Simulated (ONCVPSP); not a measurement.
# Pseudopotential generation for Ge: ONCV, PBE

Aim: build the potential from the settings below, then test how well it stands in for the atom: other configurations, scattering, ghost states and the plane-wave cutoff that it needs.

The numbers are computed with ONCVPSP 4.0.1.1 (patched build) (PBE, scalar-relativistic, spin-unpolarised reference atom).

## 1. Starting point

The settings as typed:

```json
{"element": "germanium (Ge, Z = 32)", "type": "optimised norm-conserving Vanderbilt (ONCV)", "frozen core": "[Ne] 3s2", "valence charge": "20", "reference configuration": "3p6 3d10 4s1 4p3", "partial waves": "4s: rc 1.70 bohr, ncon 4, nbas 7, qcut 3.3 1/bohr, 2 projectors, debl 2.2 Ha; 3p+4p: rc 0.90 bohr, ncon 5, nbas 8, qcut 16.9 1/bohr, 2 projectors; 3d: rc 0.85 bohr, ncon 4, nbas 9, qcut 18.2 1/bohr, local", "local potential": "the d channel", "core correction": "not asked for"}
```

An earlier all-electron run gives the scale for the radii.

All-electron outer shells of the reference configuration (PBE, scalar-relativistic, ld1.x):

```tsv
shell	level (eV)	outermost node (bohr)	outermost maximum (bohr)
2p	-1200.45	–	0.14
3s	-170.28	0.26	0.54
3p	-117.41	0.23	0.54
3d	-31.05	–	0.50
4s	-12.69	0.77	1.73
4p	-4.58	0.82	2.16
```

## 2. Generating the potential

Ge.dat

```
# ATOM AND REFERENCE CONFIGURATION
# atsym  z   nc   nv     iexc    psfile
  Ge 32.00    4    4        4      upf
#
#   n    l    f
    1    0    2.00
    2    0    2.00
    2    1    6.00
    3    0    2.00
    3    1    6.00
    3    2   10.00
    4    0    1.00
    4    1    3.00
#
# PSEUDOPOTENTIAL AND OPTIMIZATION
# lmax
    2
#
#   l,   rc,      ep,       ncon, nbas, qcut
    0    1.70    0.00    4    7    3.30
    1    0.90    0.00    5    8   16.90
    2    0.85    0.00    4    9   18.20
#
# LOCAL POTENTIAL
# lloc, lpopt,  rc(5),   dvloc0
    2    5    0.85    0.00
#
# VANDERBILT-KLEINMAN-BYLANDER PROJECTORs
# l, nproj, debl
    0    2    2.20
    1    2    0.80
    2    0    1.20
#
# MODEL CORE CHARGE
# icmod, fcfact, rcfact
    0    0.00    0.00
#
# LOG DERIVATIVE ANALYSIS
# epsh1, epsh2, depsh
   -6.00    5.00    0.04
#
# OUTPUT GRID
# rlmax, drl
    6.00    0.01
#
# TEST CONFIGURATIONS
# ncnf
    4
# nvcnf
#   n    l    f
    4
    3    1    6.00
    3    2   10.00
    4    0    2.00
    4    1    2.00
#
    4
    3    1    6.00
    3    2   10.00
    4    0    2.00
    4    1    1.00
#
    4
    3    1    6.00
    3    2   10.00
    4    0    2.00
    4    1    0.00
#
    4
    3    1    6.00
    3    2   10.00
    4    0    0.00
    4    1    0.00
#
```

Started as:

```sh
$ oncvpsp.x < Ge.dat > Ge.out
```

Output in Ge.out (without the consistency checks and plot data):

```text
ONCVPSP  (Optimized Norm-Conservinng Vanderbilt PSeudopotential)
scalar-relativistic version 4.0.1.1, modified

#   n    l    f        energy (Ha)
    1    0    2.00    -4.0288232E+02
    2    0    2.00    -5.0476390E+01
    2    1    6.00    -4.4115725E+01
    3    0    2.00    -6.2578297E+00
    3    1    6.00    -4.3146900E+00
    3    2   10.00    -1.1410469E+00
    4    0    1.00    -4.6624101E-01
    4    1    3.00    -1.6843102E-01

Reference configufation results
  iterations    26
  all-electron total energy (Ha)   -2.09854017D+03

Begin loop to  construct optimized pseudo wave functions
and semi-local pseudopoentials for all angular momenta

   Wellstate for l =  0  n =  6
     eigenvalue =   1.7338
     asymptotic potential =   2.2338
     half-point radius =  4.0980

Calculating optimized projector #   1

 for l=   0

    Fraction of norm inside rc  0.344841
    Optimizing pswf for qcut=   3.30 a_B^-1,  ecut=   5.43 Ha
    Residual kinetic energy error=  1.10D-02 Ha

    Energy error per electron        Cutoff
         Ha          eV             Ha
         0.01000     0.27211        5.57
         0.00100     0.02721       28.37
         0.00010     0.00272       39.32
         0.00001     0.00027       46.20

Calculating optimized projector #   2

 for l=   0

    Fraction of norm inside rc  0.099843
    Optimizing pswf for qcut=   3.30 a_B^-1,  ecut=   5.43 Ha
    Residual kinetic energy error=  3.54D-02 Ha

    Energy error per electron        Cutoff
         Ha          eV             Ha
         0.01000     0.27211        7.03
         0.00100     0.02721       18.86
         0.00010     0.00272       50.59
         0.00001     0.00027       63.29

Calculating optimized projector #   1

 for l=   1

    Fraction of norm inside rc  0.846343
    Optimizing pswf for qcut=  16.92 a_B^-1,  ecut= 143.18 Ha
    Residual kinetic energy error=  2.20D-06 Ha

    Energy error per electron        Cutoff
         Ha          eV             Ha
         0.01000     0.27211       44.89
         0.00100     0.02721       87.35
         0.00010     0.00272      113.41
         0.00001     0.00027      131.22

Calculating optimized projector #   2

 for l=   1

    Fraction of norm inside rc  0.022349
    Optimizing pswf for qcut=  16.92 a_B^-1,  ecut= 143.18 Ha
    Residual kinetic energy error=  2.30D-07 Ha

    Energy error per electron        Cutoff
         Ha          eV             Ha
         0.01000     0.27211       31.66
         0.00100     0.02721       44.34
         0.00010     0.00272       83.81
         0.00001     0.00027      113.78

Calculating optimized projector #   1

 for l=   2

    Fraction of norm inside rc  0.698541
    Optimizing pswf for qcut=  18.21 a_B^-1,  ecut= 165.83 Ha
    Residual kinetic energy error=  6.71D-06 Ha

    Energy error per electron        Cutoff
         Ha          eV             Ha
         0.01000     0.27211      114.53
         0.00100     0.02721      134.28
         0.00010     0.00272      149.61
         0.00001     0.00027      162.43

Construct Vanderbilt / Kleinmman-Bylander projectors

B matrix Hermiticity error, ll=   0
   1   2   -1.2735E-04

  Orthonormal projector coefficients  2.0658E+01  1.2730E+00

B matrix Hermiticity error, ll=   1
   1   2    5.2419E-04

  Orthonormal projector coefficients  1.9083E+01 -7.4601E+00

Pseudoatom total energy -229.987443

Diagnostic tests using Vanderbilt-Kleinman-Bylander pseudopotentials
  1 or more projectors used as specified by nproj input data

   l    rcore       rmatch      e in        delta e   norm test  slope test

   0   1.7033529   1.7550704  -0.4662410  -0.0000023   1.0000346   1.0001344
   0   1.7033529   1.7550704   1.7337590   0.0000009   1.0002518   1.0002518

   1   0.9034803   0.9309119  -4.3146900  -0.0000702   1.0003358   1.0003643
   1   0.9034803   0.9309119  -0.1684310   0.0000158   1.0001189   1.0001333

   2   0.8510183   0.8768570  -1.1410469  -0.0000181   0.9999985   1.0000284

 Testing for bound ghosts
   n   l    E NL Schr. Eq   E Basis Diag.   E Cutoff

       0                      -17.253297     64.29  WARNING - GHOST(-)
   1   0       -0.466243       -0.460391     64.29

   2   1       -4.314760       -4.314611    371.56
   3   1       -0.168415        0.433863    371.56

 Testing for highly-localized positive-energy ghosts
       l    <radius>/rc     E Basis Diag.   E Cutoff

Test configuration 0

   n   l     f        eae           eps        diff
   1   0  2.0000 -402.88231889
   2   0  2.0000  -50.47638987
   2   1  6.0000  -44.11572528
   3   0  2.0000   -6.25782971
   3   1  6.0000   -4.31469004   -4.31476025   -7.02D-05
   3   2 10.0000   -1.14104686   -1.14106494   -1.81D-05
   4   0  1.0000   -0.46624101   -0.46624335   -2.34D-06
   4   1  3.0000   -0.16843102   -0.16841519    1.58D-05

    Total energies and differences
      AE_ref= -2.09854017D+03  AE_tst= -2.09854017D+03  dif=  0.00D+00
      PS_ref= -2.29987443D+02  PS_tst= -2.29987443D+02  dif= -3.69D-13
      PSP excitation error=  3.69D-13

Test configuration 1

   n   l     f        eae           eps        diff
   1   0  2.0000 -402.81570560
   2   0  2.0000  -50.41248757
   2   1  6.0000  -44.05181077
   3   0  2.0000   -6.19192659
   3   1  6.0000   -4.24897334   -4.25344101   -4.47D-03
   3   2 10.0000   -1.07715362   -1.08100345   -3.85D-03
   4   0  2.0000   -0.43112376   -0.43077126    3.52D-04
   4   1  2.0000   -0.14315416   -0.14318178   -2.76D-05

    Total energies and differences
      AE_ref= -2.09854017D+03  AE_tst= -2.09883316D+03  dif= -2.93D-01
      PS_ref= -2.29987443D+02  PS_tst= -2.30280263D+02  dif= -2.93D-01
      PSP excitation error= -1.64D-04

Test configuration 2

   n   l     f        eae           eps        diff
   1   0  2.0000 -403.15060002
   2   0  2.0000  -50.74465659
   2   1  6.0000  -44.38432619
   3   0  2.0000   -6.52362329
   3   1  6.0000   -4.58069972   -4.58591174   -5.21D-03
   3   2 10.0000   -1.40818962   -1.41278581   -4.60D-03
   4   0  2.0000   -0.72980429   -0.72935624    4.48D-04
   4   1  1.0000   -0.41315242   -0.41317760   -2.52D-05

    Total energies and differences
      AE_ref= -2.09854017D+03  AE_tst= -2.09855959D+03  dif= -1.94D-02
      PS_ref= -2.29987443D+02  PS_tst= -2.30006627D+02  dif= -1.92D-02
      PSP excitation error= -2.30D-04

Test configuration 3

   n   l     f        eae           eps        diff
   1   0  2.0000 -403.55957955
   2   0  2.0000  -51.14734444
   2   1  6.0000  -44.78776752
   3   0  2.0000   -6.92516083
   3   1  6.0000   -4.98220147   -4.98834048   -6.14D-03
   3   2 10.0000   -1.80786425   -1.81346841   -5.60D-03
   4   0  2.0000   -1.07491036   -1.07423644    6.74D-04

    Total energies and differences
      AE_ref= -2.09854017D+03  AE_tst= -2.09799220D+03  dif=  5.48D-01
      PS_ref= -2.29987443D+02  PS_tst= -2.29439178D+02  dif=  5.48D-01
      PSP excitation error= -2.96D-04

Test configuration 4

   n   l     f        eae           eps        diff
   1   0  2.0000 -404.66308249
   2   0  2.0000  -52.22180834
   2   1  6.0000  -45.86470093
   3   0  2.0000   -7.99844259
   3   1  6.0000   -6.05406464   -6.04873265    5.33D-03
   3   2 10.0000   -2.86775934   -2.86367110    4.09D-03

    Total energies and differences
      AE_ref= -2.09854017D+03  AE_tst= -2.09501060D+03  dif=  3.53D+00
      PS_ref= -2.29987443D+02  PS_tst= -2.26458542D+02  dif=  3.53D+00
      PSP excitation error=  6.75D-04
```

It took 4.4 s on 1 thread of Neoverse-N1, shared host.

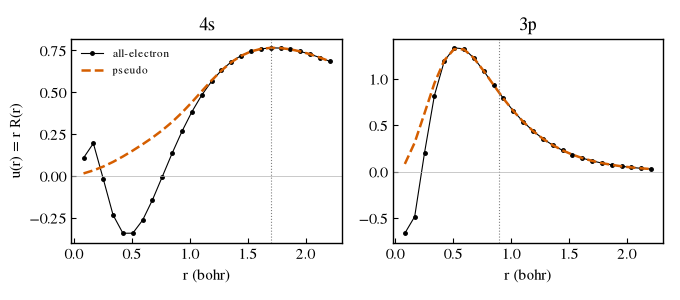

Bound waves of the atom and their pseudo partners (4s, 3p), with the matching radii dotted. The curves join 26 sampled radii, too few to resolve the innermost nodes.

## 3. The configuration tests of the same run

Energies count from the reference configuration 3p6 3d10 4s1 4p3; the error is all-electron less pseudo.

```csv
valence configuration,charge,ΔE all-electron (eV),error AE − PS (meV)
3p6 3d10 4s2 4p2,0,-7.973,-4.5
3p6 3d10 4s2 4p1,+1,-0.528,-6.3
3p6 3d10 4s2 4p0,+2,14.911,-8.1
3p6 3d10 4s0 4p0,+4,96.045,+18
```

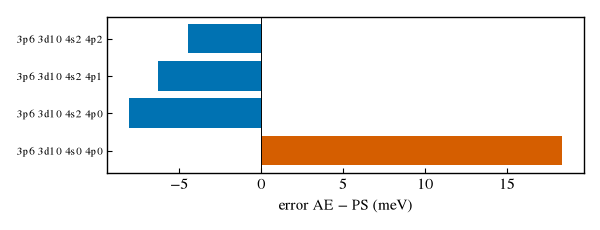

Error of the potential in each test configuration.

## 4. Scattering by logarithmic derivatives

Taken from the files of the generation run. The phase is arctan(r·R′/R) of the radial function R, unwrapped, with energies in Ha. A pole is an energy at which the radial function vanishes at the test radius. The pseudo phase is shifted by a multiple of π to meet the all-electron one at the reference energy. Levels narrower than the energy grid can be missing from the poles. The last column is the largest difference on the grid between −0.5 and +0.5 Ha.

```tsv
channel	radius (bohr)	reference (Ha)	poles AE	poles PS	window around the reference with phases within 0.05 rad (Ha)	largest difference near zero (rad)
s	1.72	-0.47	2.15	2.15	below 4.3	0.000
p	0.91	-0.17	-1.89	-1.89	the whole range	0.000
d	0.86	-1.14	1.68	1.88	below 4.2	0.007
```

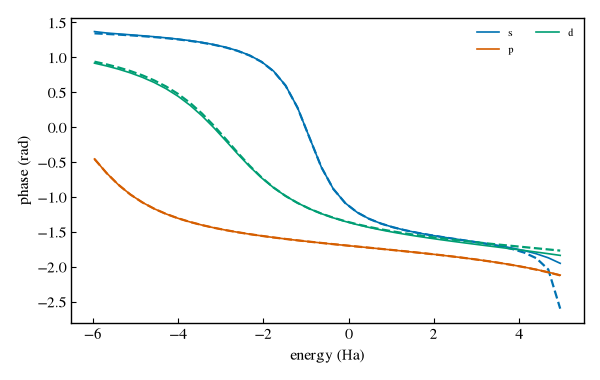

All-electron (solid) and pseudo (dashed) phases against energy.

## 5. Plane-wave cutoff and ghosts

Read off the output, the cutoffs (Ha) at which the residual kinetic energy of the hardest occupied pseudo-wave falls to 1 and 0.1 mHa per electron: 134 Ha and 150 Ha.

The program's own ghost test: GHOST(-) flagged for s at -469.5 eV; no localised positive-energy state flagged.

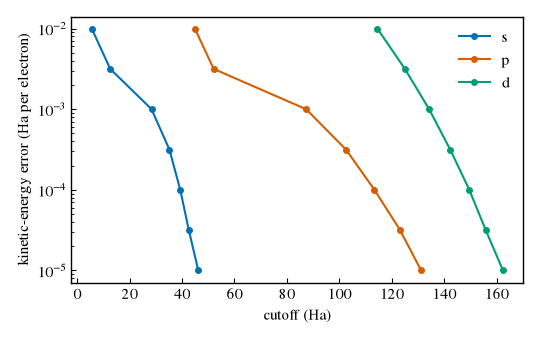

Convergence profile of the first projector's wave in each channel.

## 6. Results

```
                                                quantity                          value
  cutoffs for 1 and 0.1 mHa per electron, occupied waves              134 Ha and 150 Ha
                                            bound ghosts                s at -469.49 eV
                                          GHOST(+) flags             none at low energy
                            largest test error (AE − PS)  +18 meV, for 3p6 3d10 4s0 4p0
largest phase difference near zero energy, channels read                      0.007 rad
```

What this shows: A bound ghost (s) makes it unfit for use: electrons can fall into a state that the atom doesn't have. By total energies transferability is good: the largest error is 18 meV on 96.0 eV, for 3p6 3d10 4s0 4p0. Atomic tests can pass in spite of a ghost, since they solve only for the levels asked. The potential is very hard: the looser tolerance needs 134 Ha. At the looser tolerance the 3d wave is the slowest; 3p needs 87 Ha. Near zero energy the phases of the channels with partial waves agree within 0.007 rad. These are tests on the free atom; a crystal test is still owed.
